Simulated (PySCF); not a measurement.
**Geometry relaxation, with input and output: H$_{5}$SO$_{4}$F$_{3}$**

System: H$_{5}$SO$_{4}$F$_{3}$, SMILES O=S(=O)(O)O.F.F.F.
Method: PBE0-D3(BJ)/def2-SVPD geometry optimisation, gas phase (PySCF 2.14.0).

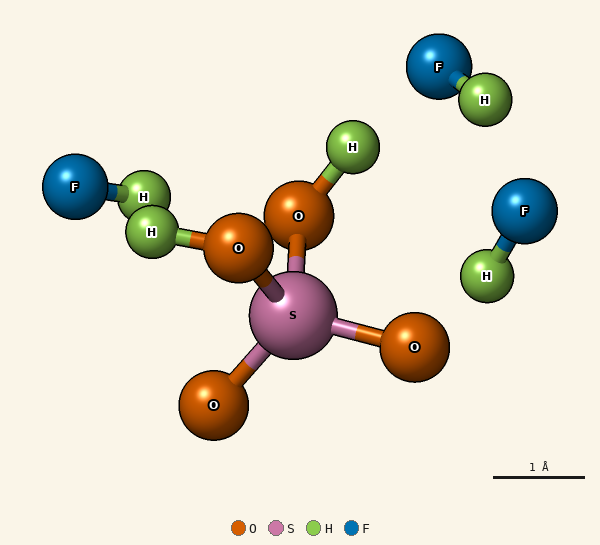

The input geometry (ball-and-stick view, seen at a tilt).

## Input file
```
{"job": {"xc": "PBE0", "basis": "def2-SVPD", "d3": "d3bj", "grid": 2, "kind": "geom", "shake": 0.01}, "charge": 0, "multiplicity": 1, "parts": [{"atoms": "0-6", "charge": 0, "multiplicity": 1}, {"atoms": "7-8", "charge": 0, "multiplicity": 1}, {"atoms": "9-10", "charge": 0, "multiplicity": 1}, {"atoms": "11-12", "charge": 0, "multiplicity": 1}]}
O     -1.250213     0.779963     0.127331
S     -0.233468    -0.366283     0.286762
O     -0.455040    -1.323865    -0.761158
O     -0.262111    -0.782033     1.626628
O      1.129684     0.322934    -0.044691
H     -1.291856     1.148220    -0.796658
H      1.409457     0.914822     0.682136
F      0.188194     2.043534     1.783485
H     -0.643710     1.722464     1.444987
F     -0.732096     1.326524    -2.378936
H     -0.284930     0.648484    -2.888962
F      0.313267    -0.783036    -2.978606
H      0.030868    -1.143803    -2.116335
```

The first line tells a small driver script what to run in PySCF; the rest is the geometry in Å.

Run on 1 CPU thread, shared host.

Run as:
```bash
OMP_NUM_THREADS=1 python <driver script> task.json out
```

## What the program printed
```
step   0  E = -1000.33365364  max force = 0.047536
step   1  E = -1000.34644165  max force = 0.004832
step   2  E = -1000.34742584  max force = 0.007266
step   3  E = -1000.34829285  max force = 0.003981
step   4  E = -1000.34831843  max force = 0.010259
step   5  E = -1000.34897244  max force = 0.003444
step   6  E = -1000.34910159  max force = 0.001866
step   7  E = -1000.34919854  max force = 0.001474
step   8  E = -1000.34927107  max force = 0.001336
step   9  E = -1000.34932973  max force = 0.000771
step  10  E = -1000.34937936  max force = 0.001732
step  11  E = -1000.34939734  max force = 0.000945
step  12  E = -1000.34940609  max force = 0.000763
step  13  E = -1000.34941054  max force = 0.000409
optimisation converged
```

## Trajectory as extended XYZ (Å, eV, eV/Å), 14 frames, from step=0 to step=13
```
13
Properties=species:S:1:pos:R:3:forces:R:3 step=0 energy=-27220.46520
O    -1.2502    0.7800    0.1273   -1.9121   1.7187  -0.2260
S    -0.2335   -0.3663    0.2868    1.2947  -0.6375  -0.6424
O    -0.4550   -1.3239   -0.7612   -0.2210  -1.1768  -1.0416
O    -0.2621   -0.7820    1.6266   -0.3720  -0.7249   2.4444
O     1.1297    0.3229   -0.0447    1.0366   0.2501  -0.4612
H    -1.2919    1.1482   -0.7967    0.3013  -0.2801  -0.0310
H     1.4095    0.9148    0.6821   -0.2809  -0.0104  -0.0392
F     0.1882    2.0435    1.7835   -0.6415   0.0413  -0.0047
H    -0.6437    1.7225    1.4450    0.8340   0.5841   0.3635
F    -0.7321    1.3265   -2.3789   -0.1397   0.3275  -0.2121
H    -0.2849    0.6485   -2.8890   -0.0779  -0.1971   0.4589
F     0.3133   -0.7830   -2.9786    0.0522  -0.1201  -0.3005
H     0.0309   -1.1438   -2.1163    0.1262   0.2252  -0.3081
13
Properties=species:S:1:pos:R:3:forces:R:3 step=1 energy=-27220.81318
O    -1.2669    0.7005    0.1079   -0.0509  -0.1969   0.1054
S    -0.2175   -0.5018    0.3003   -0.1883  -0.0172   0.0887
O    -0.4108   -1.4657   -0.7839    0.0947   0.0293   0.2091
O    -0.2973   -0.9069    1.6770   -0.0458   0.0108  -0.2485
O     1.1572    0.2271   -0.0332    0.0710  -0.2433   0.0496
H    -1.2180    1.0218   -0.8296    0.0413   0.0846  -0.1838
H     1.3501    0.8434    0.6988   -0.0109   0.1824   0.0399
F     0.2105    2.0900    1.8180    0.1248   0.1305   0.0751
H    -0.6231    1.8693    1.4659    0.0035   0.0141  -0.0375
F    -0.7680    1.3799   -2.4081   -0.0243  -0.1206   0.0860
H    -0.3245    0.6210   -2.7941   -0.0300   0.0699  -0.0147
F     0.2982   -0.7647   -3.0376   -0.0755   0.0333   0.0390
H     0.0643   -1.1599   -2.1833    0.0905   0.0231  -0.2083
13
Properties=species:S:1:pos:R:3:forces:R:3 step=2 energy=-27220.83996
O    -1.2938    0.6530    0.0626    0.1864  -0.1183   0.3737
S    -0.2421   -0.5342    0.3223   -0.2599  -0.1048  -0.1083
O    -0.3733   -1.5297   -0.7399    0.1291   0.0964  -0.1815
O    -0.3801   -0.9178    1.6982   -0.0311   0.0501   0.0085
O     1.1502    0.1819    0.0310    0.0538  -0.0105   0.0828
H    -1.1949    0.9884   -0.8696    0.0332  -0.0225  -0.1594
H     1.3026    0.8602    0.7196   -0.0292   0.0613   0.0225
F     0.2288    2.1359    1.8357   -0.0232  -0.0321  -0.1217
H    -0.5887    1.8829    1.4638    0.0253   0.0716   0.0472
F    -0.7886    1.3447   -2.3613   -0.0441   0.1999  -0.1001
H    -0.3263    0.6354   -2.8115   -0.0511  -0.0847   0.1056
F     0.2772   -0.7288   -3.0650   -0.0081  -0.2217   0.1839
H     0.0914   -1.1726   -2.2257    0.0189   0.1153  -0.1534
13
Properties=species:S:1:pos:R:3:forces:R:3 step=3 energy=-27220.86355
O    -1.2860    0.6186    0.0581    0.2047   0.0184   0.0085
S    -0.2443   -0.5707    0.3267    0.0087   0.0549  -0.0426
O    -0.3139   -1.5420   -0.7623   -0.0250   0.0193  -0.0871
O    -0.4385   -0.9738    1.6889   -0.0296  -0.0698   0.0739
O     1.1572    0.1550    0.1042    0.0299   0.0181   0.0524
H    -1.1533    0.9707   -0.8687   -0.1078  -0.0028  -0.0007
H     1.2654    0.8659    0.7700   -0.0622  -0.0046   0.0296
F     0.2510    2.1572    1.8144   -0.0654  -0.0601  -0.1201
H    -0.5798    1.9084    1.4702    0.0466   0.0653   0.0534
F    -0.8042    1.3769   -2.3795    0.0572  -0.1029   0.0423
H    -0.3539    0.6279   -2.7747   -0.0193   0.0399  -0.1051
F     0.2768   -0.7485   -3.0830   -0.0909   0.0783   0.1027
H     0.0988   -1.1734   -2.2379    0.0531  -0.0539  -0.0072
13
Properties=species:S:1:pos:R:3:forces:R:3 step=4 energy=-27220.86425
O    -1.2557    0.6145    0.0740    0.0367   0.0788  -0.2083
S    -0.2371   -0.5937    0.3252    0.1859   0.3491  -0.0613
O    -0.2677   -1.5150   -0.8079   -0.1126  -0.2084   0.2819
O    -0.4868   -1.0419    1.6640   -0.0108  -0.1847   0.0577
O     1.1733    0.1365    0.1852    0.0197  -0.1163   0.0092
H    -1.1294    0.9776   -0.8531   -0.0777  -0.0965   0.0816
H     1.2334    0.8589    0.8461   -0.0848  -0.0139   0.0139
F     0.2746    2.1576    1.7626    0.0024   0.0515   0.0485
H    -0.5881    1.9448    1.4839    0.0150  -0.0158  -0.0363
F    -0.7998    1.3731   -2.3687   -0.0602   0.1091   0.0603
H    -0.3764    0.6269   -2.7964    0.0309  -0.0951   0.0276
F     0.2417   -0.7274   -3.0647    0.1295   0.0691  -0.5276
H     0.1243   -1.2016   -2.2405   -0.0738   0.0733   0.2528
13
Properties=species:S:1:pos:R:3:forces:R:3 step=5 energy=-27220.88204
O    -1.2405    0.6074    0.0842   -0.0528   0.0588  -0.1771
S    -0.2336   -0.6068    0.3512    0.0852   0.1342  -0.0114
O    -0.2721   -1.5437   -0.7687    0.0183   0.0108  -0.0983
O    -0.4957   -1.0526    1.6891   -0.0042  -0.0666   0.0764
O     1.1827    0.1117    0.2205   -0.0128  -0.1069   0.0093
H    -1.1400    0.9468   -0.8540    0.0024  -0.0637   0.1209
H     1.2223    0.8436    0.8727   -0.0219   0.0235   0.0040
F     0.2777    2.1604    1.7488    0.0510   0.0734   0.0871
H    -0.5898    1.9543    1.4829   -0.0174  -0.0318  -0.0642
F    -0.7953    1.3707   -2.3586   -0.0329  -0.0212   0.0112
H    -0.3848    0.6244   -2.8001    0.0193   0.0063   0.0015
F     0.2431   -0.7363   -3.0979    0.0009   0.0375  -0.0371
H     0.1273   -1.1629   -2.2450   -0.0350  -0.0543   0.0777
13
Properties=species:S:1:pos:R:3:forces:R:3 step=6 energy=-27220.88556
O    -1.2394    0.6016    0.0663    0.0511   0.0037   0.0950
S    -0.2310   -0.6102    0.3419   -0.0183  -0.0152   0.0126
O    -0.2587   -1.5394   -0.7853   -0.0034  -0.0309  -0.0541
O    -0.5054   -1.0694    1.6737    0.0028   0.0010   0.0028
O     1.1897    0.1003    0.2305   -0.0526   0.0361   0.0536
H    -1.1343    0.9358   -0.8702   -0.0047   0.0093  -0.0252
H     1.2177    0.8361    0.8793    0.0446   0.0229   0.0124
F     0.2738    2.1847    1.7736    0.0042  -0.0433  -0.0180
H    -0.5724    1.9488    1.4643   -0.0169   0.0218  -0.0240
F    -0.8080    1.3634   -2.3544    0.0042  -0.0029  -0.0300
H    -0.3796    0.6270   -2.7961    0.0057  -0.0321  -0.0297
F     0.2433   -0.7394   -3.0987   -0.0133   0.0960  -0.0543
H     0.1168   -1.1592   -2.2417   -0.0032  -0.0663   0.0590
13
Properties=species:S:1:pos:R:3:forces:R:3 step=7 energy=-27220.88820
O    -1.2305    0.6000    0.0820    0.0219   0.0590   0.0077
S    -0.2279   -0.6164    0.3546    0.0445  -0.0758   0.0269
O    -0.2468   -1.5349   -0.7822   -0.0048  -0.0059  -0.0347
O    -0.5153   -1.0899    1.6789   -0.0012   0.0135  -0.0206
O     1.1944    0.0933    0.2652   -0.0380   0.0304   0.0270
H    -1.1263    0.9327   -0.8550   -0.0168   0.0107  -0.0342
H     1.2160    0.8346    0.9090    0.0195  -0.0033   0.0094
F     0.2756    2.1842    1.7743   -0.0002  -0.0253  -0.0087
H    -0.5681    1.9582    1.4500   -0.0093   0.0108  -0.0192
F    -0.8118    1.3601   -2.3639   -0.0297   0.0285   0.0704
H    -0.3817    0.6197   -2.7978    0.0004  -0.0221  -0.0362
F     0.2360   -0.7251   -3.1004    0.0091  -0.0385  -0.0004
H     0.1167   -1.1616   -2.2487    0.0047   0.0179   0.0126
13
Properties=species:S:1:pos:R:3:forces:R:3 step=8 energy=-27220.89017
O    -1.2085    0.6075    0.0910   -0.0455   0.0401  -0.0168
S    -0.2205   -0.6212    0.3617    0.0632   0.0099   0.0687
O    -0.2272   -1.5233   -0.7893    0.0029   0.0144   0.0330
O    -0.5333   -1.1124    1.6739   -0.0023  -0.0061  -0.0377
O     1.2048    0.0851    0.3109    0.0122  -0.0319  -0.0294
H    -1.1110    0.9359   -0.8490   -0.0024  -0.0168  -0.0198
H     1.2173    0.8295    0.9523   -0.0340  -0.0344  -0.0018
F     0.2786    2.1754    1.7681    0.0074   0.0363   0.0386
H    -0.5664    1.9748    1.4300    0.0060  -0.0280  -0.0303
F    -0.8186    1.3529   -2.3503   -0.0043   0.0078  -0.0168
H    -0.3953    0.6199   -2.8059   -0.0079  -0.0112   0.0255
F     0.2320   -0.7279   -3.1080   -0.0106  -0.0125   0.0079
H     0.1197   -1.1545   -2.2487    0.0154   0.0323  -0.0211
13
Properties=species:S:1:pos:R:3:forces:R:3 step=9 energy=-27220.89177
O    -1.1993    0.6115    0.0923   -0.0296   0.0283  -0.0019
S    -0.2171   -0.6222    0.3658    0.0162  -0.0396   0.0361
O    -0.2203   -1.5180   -0.7903    0.0107   0.0148   0.0303
O    -0.5415   -1.1208    1.6722    0.0018   0.0137  -0.0308
O     1.2112    0.0768    0.3287    0.0078  -0.0013  -0.0094
H    -1.1083    0.9309   -0.8519    0.0049   0.0029  -0.0161
H     1.2183    0.8193    0.9723   -0.0058  -0.0164   0.0026
F     0.2756    2.1809    1.7754    0.0084   0.0121   0.0206
H    -0.5582    1.9739    1.4132   -0.0008  -0.0189  -0.0239
F    -0.8223    1.3516   -2.3506   -0.0116   0.0012  -0.0025
H    -0.4021    0.6149   -2.8040   -0.0050  -0.0017   0.0059
F     0.2250   -0.7257   -3.1113    0.0032  -0.0162   0.0171
H     0.1260   -1.1481   -2.2481   -0.0002   0.0210  -0.0280
13
Properties=species:S:1:pos:R:3:forces:R:3 step=10 energy=-27220.89312
O    -1.1806    0.6238    0.0965    0.0017   0.0116   0.0111
S    -0.2100   -0.6194    0.3779   -0.0114  -0.0891  -0.0294
O    -0.2006   -1.5057   -0.7855   -0.0081   0.0213   0.0188
O    -0.5583   -1.1282    1.6737   -0.0033   0.0305  -0.0066
O     1.2236    0.0672    0.3686    0.0098   0.0299   0.0085
H    -1.0947    0.9315   -0.8529    0.0030   0.0097  -0.0082
H     1.2245    0.8060    1.0161    0.0165   0.0029   0.0135
F     0.2686    2.1852    1.7889    0.0106  -0.0057   0.0007
H    -0.5409    1.9693    1.3778   -0.0125  -0.0090  -0.0086
F    -0.8357    1.3458   -2.3501   -0.0016  -0.0121  -0.0092
H    -0.4145    0.6093   -2.8046   -0.0099   0.0166  -0.0010
F     0.2200   -0.7222   -3.1171   -0.0057  -0.0221   0.0440
H     0.1291   -1.1394   -2.2503    0.0109   0.0154  -0.0335
13
Properties=species:S:1:pos:R:3:forces:R:3 step=11 energy=-27220.89361
O    -1.1651    0.6362    0.0991    0.0126   0.0042  -0.0121
S    -0.2053   -0.6159    0.3855   -0.0344  -0.0486  -0.0302
O    -0.1923   -1.4965   -0.7818    0.0115   0.0240   0.0223
O    -0.5713   -1.1258    1.6754   -0.0007   0.0117   0.0140
O     1.2325    0.0620    0.3951    0.0139   0.0128  -0.0003
H    -1.0826    0.9363   -0.8538   -0.0043   0.0092   0.0065
H     1.2330    0.7958    1.0483    0.0067   0.0026   0.0094
F     0.2630    2.1851    1.7960    0.0096  -0.0073  -0.0044
H    -0.5299    1.9632    1.3551   -0.0101  -0.0044   0.0020
F    -0.8470    1.3430   -2.3528    0.0090  -0.0147  -0.0112
H    -0.4234    0.6074   -2.8068   -0.0182   0.0190  -0.0038
F     0.2146   -0.7219   -3.1189    0.0096  -0.0102   0.0295
H     0.1364   -1.1336   -2.2491   -0.0053   0.0016  -0.0215
13
Properties=species:S:1:pos:R:3:forces:R:3 step=12 energy=-27220.89384
O    -1.1546    0.6472    0.0980    0.0122  -0.0093  -0.0109
S    -0.2034   -0.6108    0.3921   -0.0069  -0.0036  -0.0393
O    -0.1852   -1.4904   -0.7751   -0.0030   0.0061   0.0085
O    -0.5817   -1.1170    1.6797   -0.0094   0.0003   0.0224
O     1.2381    0.0597    0.4135    0.0036   0.0029   0.0043
H    -1.0740    0.9426   -0.8568    0.0007   0.0022   0.0155
H     1.2392    0.7894    1.0714    0.0022   0.0033   0.0022
F     0.2606    2.1836    1.7988    0.0021  -0.0048  -0.0012
H    -0.5237    1.9558    1.3441   -0.0021   0.0050   0.0067
F    -0.8530    1.3435   -2.3573    0.0009  -0.0147  -0.0173
H    -0.4338    0.6066   -2.8123   -0.0003   0.0171   0.0019
F     0.2169   -0.7217   -3.1171   -0.0018  -0.0028   0.0013
H     0.1383   -1.1328   -2.2484    0.0018  -0.0020   0.0057
13
Properties=species:S:1:pos:R:3:forces:R:3 step=13 energy=-27220.89396
O    -1.1528    0.6500    0.0958    0.0067  -0.0039  -0.0101
S    -0.2048   -0.6097    0.3931    0.0055   0.0210  -0.0143
O    -0.1860   -1.4912   -0.7722   -0.0041  -0.0034  -0.0013
O    -0.5864   -1.1111    1.6817   -0.0076  -0.0058   0.0120
O     1.2382    0.0585    0.4158   -0.0017  -0.0047   0.0027
H    -1.0700    0.9467   -0.8581   -0.0027  -0.0056   0.0081
H     1.2398    0.7882    1.0738   -0.0012   0.0007  -0.0009
F     0.2620    2.1820    1.7989   -0.0047  -0.0020   0.0017
H    -0.5244    1.9549    1.3473    0.0065   0.0067   0.0068
F    -0.8567    1.3437   -2.3632    0.0057  -0.0032  -0.0077
H    -0.4325    0.6089   -2.8158   -0.0040   0.0014  -0.0012
F     0.2180   -0.7239   -3.1151    0.0036   0.0056  -0.0088
H     0.1391   -1.1336   -2.2463   -0.0020  -0.0070   0.0130
```

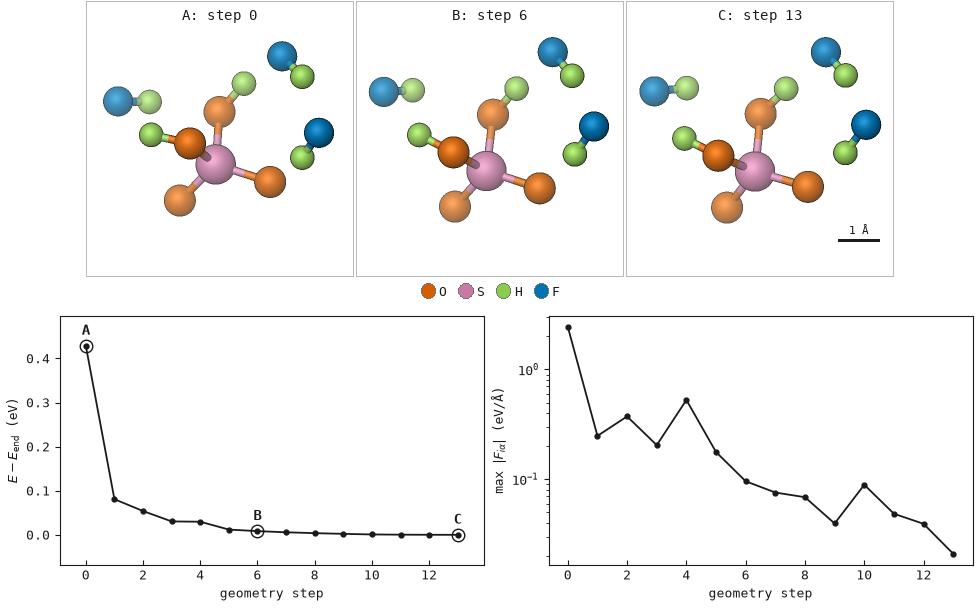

Frames of the relaxation (ball-and-stick view, seen at a tilt) above the curves, on which the letters mark them (steps are counted from 0).

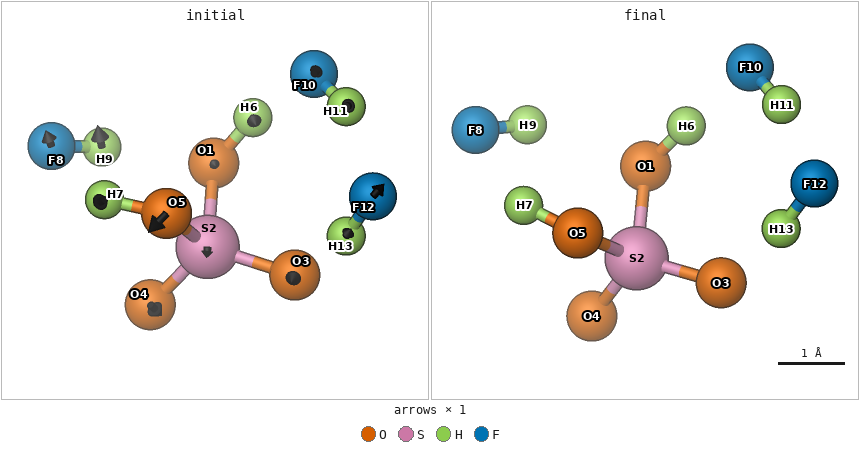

Before (left) and after (right) the relaxation, at one scale (ball-and-stick view, seen at a tilt). The black arrows give the displacements, at true length. The atom that moves furthest after the best rigid fit is O5 (0.42 Å). Largest moves by element: O 0.42 Å, H 0.39 Å, F 0.28 Å, S 0.18 Å. Among the contacts that change: O1–S2 1.540 → 1.604 Å, S2–O4 1.403 → 1.434 Å, S2–O5 1.563 → 1.590 Å, S2–O3 1.437 → 1.461 Å. Among the angles that change: S2–O1–H6 113.5° → 111.1°, S2–O5–H7 111.0° → 108.9°. The energy falls by 0.429 eV in 13 geometry steps. The largest force component goes from 2.4 to 0.021 eV/Å. (Atoms are counted from 1 in the order of the input.)

## Key numbers

```tsv
quantity	value
outcome	converged
total energy	−1000.349411 hartree
dipole moment	1.31 D
point group	C1
wall time	12 min
peak memory	1.1 GiB
```

Hardware: one thread of Intel Xeon Platinum 8259CL. The machine was shared with other jobs.
